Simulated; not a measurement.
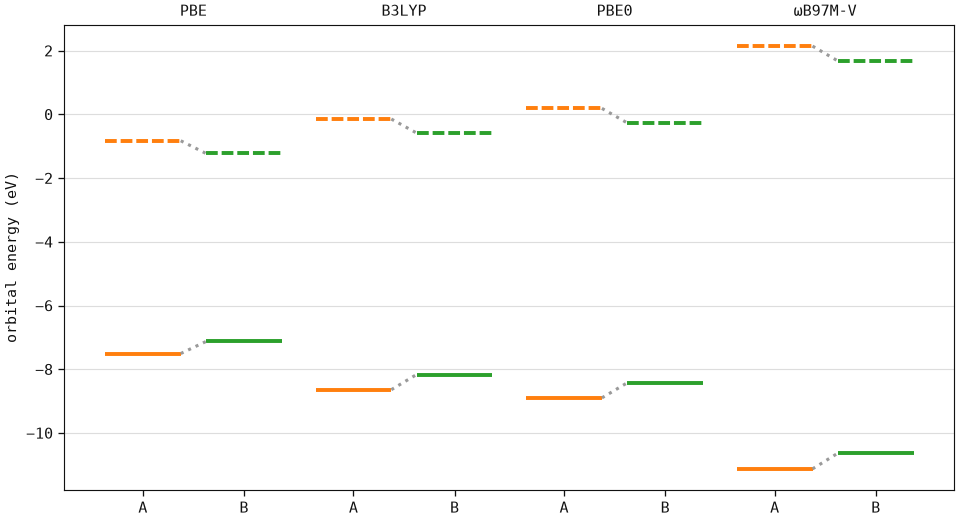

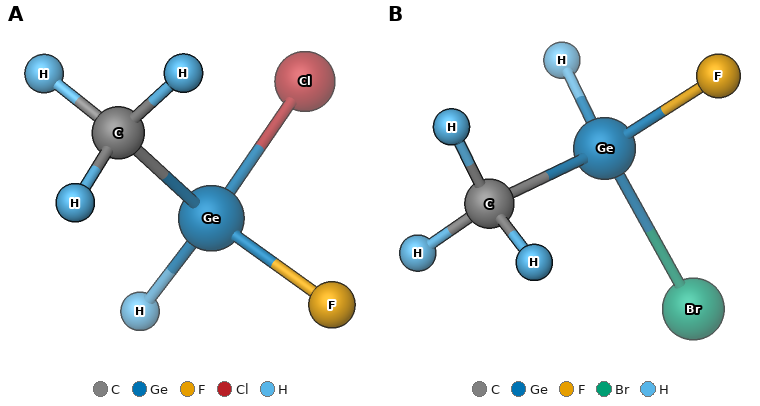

One change: A, CH₄ClFGe (SMILES [CH3][Ge@H]([F])[Cl]), becomes B, CH₄BrFGe (SMILES [CH3][Ge@@H]([F])[Br]). Cl on Ge is replaced by Br. HOMO (solid) and LUMO (dashed) computed in def2-TZVPP at PBE0-D4/def2-TZVP geometries, both minima by their frequencies, gas phase. Empty levels above zero depend strongly on the basis.

What does the change do to HOMO and LUMO?

Answer. PBE: the HOMO rises by 0.38 eV, the LUMO falls by 0.40 eV, and the separation goes from 6.68 to 5.90 eV. B3LYP: the HOMO rises by 0.48 eV, the LUMO falls by 0.44 eV, and the separation goes from 8.50 to 7.58 eV. PBE0: the HOMO rises by 0.47 eV, the LUMO falls by 0.46 eV, and the separation goes from 9.09 to 8.16 eV. ωB97M-V: the HOMO rises by 0.49 eV, the LUMO falls by 0.47 eV, and the separation goes from 13.27 to 12.31 eV.

Do the functionals agree on the effect?

Answer. They agree on the direction for both levels; the HOMO shift lies between 0.38 and 0.49 eV and the LUMO shift between −0.47 and −0.40 eV, while the separations themselves differ by up to 6.6 eV between functionals.
